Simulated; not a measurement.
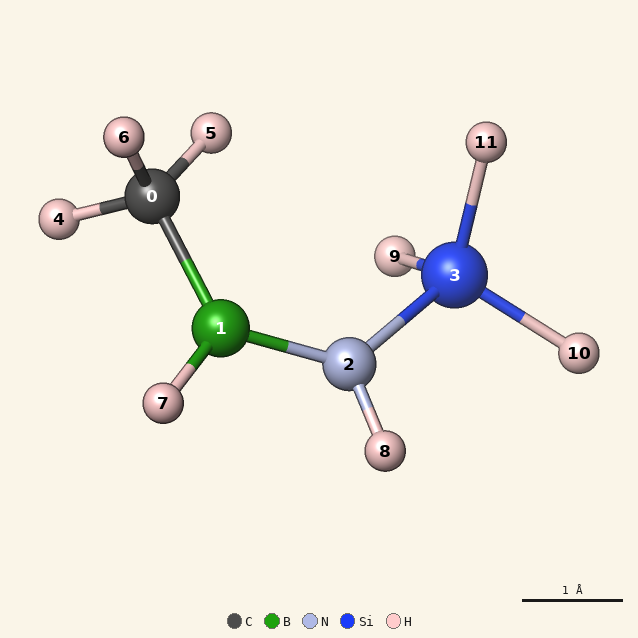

The structure as it stands in the input. Atoms are numbered from 0, in the order of the input.

Input file:

```yaml
crystal:
  periodic: [false, false, false]
  atoms:
    - {symbol: C, position_ang: [-0.569139, 1.551400, -0.230779]}
    - {symbol: B, position_ang: [0.168765, 0.773944, 0.912782]}
    - {symbol: N, position_ang: [0.528678, -0.580943, 0.793326]}
    - {symbol: Si, position_ang: [0.250760, -1.630600, -0.570832]}
    - {symbol: H, position_ang: [-1.521249, 1.944485, 0.142712]}
    - {symbol: H, position_ang: [-0.779329, 0.975867, -1.136862]}
    - {symbol: H, position_ang: [0.015146, 2.431160, -0.521775]}
    - {symbol: H, position_ang: [0.446988, 1.335535, 1.939493]}
    - {symbol: H, position_ang: [0.999991, -0.997266, 1.582642]}
    - {symbol: H, position_ang: [-1.198801, -1.775792, -0.861156]}
    - {symbol: H, position_ang: [0.813794, -2.959949, -0.220300]}
    - {symbol: H, position_ang: [0.921495, -1.122940, -1.795150]}
basis:
  gaussian: {orbitals: def2-SVP}
hamiltonian: {xc: {name: revPBE}, dispersion: d4}
md: {timestep: 0.5 fs, n_steps: 20, ensemble: nve, temperature: 500, initial_velocities: maxwell_boltzmann, seed: 473}
```

Command:

```sh
dft run in.yaml --threads 2 --pin off --events-out ev --progress --plain --max-ram 4352MiB
```

Output (its end):

```
mean field -11204.81632973 eV, -411.7694052204 hartree, gradient 2.6e-5 eV, S^2 0.000000; 0 other end points of the search recorded, 0 dependent functions left out
the calculation of the forces begins
reference -11204.81637722 eV, -411.7694069656 hartree; 20, 20 occupied and 80, 80 virtual orbitals, 1144 factors
md step    19: t =     9.50 fs  T =   203.8 K  F+E_penalty+E_count = -11205.51149492 eV  E_kin = 0.263457 eV  conserved = -11205.24803743 eV  (29 SCF iters, 3 dispersion substeps)
these checks for a lower state are left out or cut short: starts, cluster_reference, orbital_swaps, neighbouring_geometries, increment
1144 factors; their error is unknown
mean field -11204.82014583 eV, -411.7695454595 hartree, gradient 2.6e-5 eV, S^2 0.000000; 0 other end points of the search recorded, 0 dependent functions left out
the calculation of the forces begins
reference -11204.82019330 eV, -411.7695472038 hartree; 20, 20 occupied and 80, 80 virtual orbitals, 1144 factors
1144 factors; their error is unknown
mean field -11204.82014583 eV, -411.7695454595 hartree, gradient 2.5e-5 eV, S^2 0.000000; 1 other end points of the search recorded, 0 dependent functions left out
the calculation of the forces begins
reference -11204.82019330 eV, -411.7695472038 hartree; 20, 20 occupied and 80, 80 virtual orbitals, 1144 factors
md step    20: t =    10.00 fs  T =   206.7 K  F+E_penalty+E_count = -11205.51509346 eV  E_kin = 0.267129 eV  conserved = -11205.24796478 eV  (27 SCF iters, 3 dispersion substeps)
Total energy: -11205.51514092 eV, -411.7950860580 hartree
Atom 0 at    -0.584877     1.589184    -0.224587 Å, force     0.352539    -0.670322     0.668772 eV/Å
Atom 1 at     0.136477     0.782882     0.931004 Å, force     1.133524     0.451424    -0.169465 eV/Å
Atom 2 at     0.522544    -0.582554     0.804470 Å, force    -0.747568     0.401509    -0.408001 eV/Å
Atom 3 at     0.245925    -1.652539    -0.565804 Å, force     1.625128    -0.828583    -1.519216 eV/Å
Atom 4 at    -1.519722     2.018016     0.154072 Å, force    -0.477843     0.243569    -0.173622 eV/Å
Atom 5 at    -0.709110     0.996288    -1.132046 Å, force    -0.561533    -0.348863    -0.465834 eV/Å
Atom 6 at     0.077581     2.404395    -0.526213 Å, force     0.297679     0.637142     0.065487 eV/Å
Atom 7 at     0.679516     1.381188     1.869895 Å, force    -0.516145    -0.110382     0.029951 eV/Å
Atom 8 at     1.135443    -0.924472     1.527621 Å, force     0.365874    -0.406984     0.507235 eV/Å
Atom 9 at    -1.117242    -1.746375    -1.138155 Å, force    -0.671503    -0.287601     0.618106 eV/Å
Atom 10 at     1.031271    -2.994876    -0.253998 Å, force    -0.911274     0.835263    -0.055798 eV/Å
Atom 11 at     0.874044    -1.215494    -1.935709 Å, force     0.111122     0.083828     0.902385 eV/Å
Dipole moment:     0.004427    -0.120935     0.121403 e Å
```

The run converged.

The calculation behind this (12 atoms in its input) took 29 s of wall time on 2 threads of Arm Neoverse V2. The host was shared, so the time is rough. The program was a development build.
